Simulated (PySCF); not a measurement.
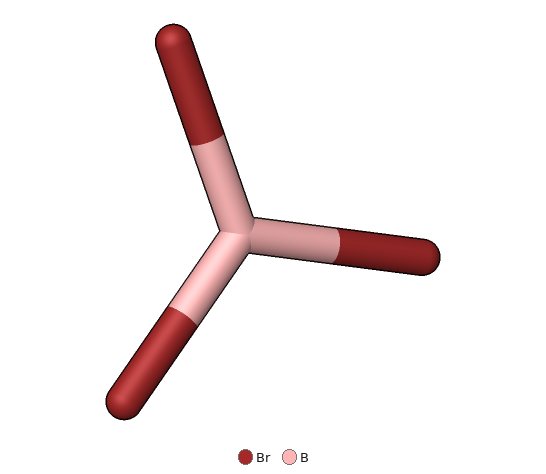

The geometry was computed by an optimisation with PBE0-D3(BJ)/def2-SVP. No frequency run is at hand to confirm it as a minimum. Properties computed with KT2/pcSseg-2, gas phase (PySCF 2.14.0).

Computed properties:

The species is BBr₃ (`BrB(Br)Br`).
- HOMO energy (Kohn–Sham orbital): −7.12 eV
- LUMO energy (Kohn–Sham orbital): −2.95 eV
- HOMO–LUMO gap: 4.18 eV

The KT2/pcSseg-2 NMR shielding run behind this (4 atoms in its input) took 32 s on one thread (processor not recorded).
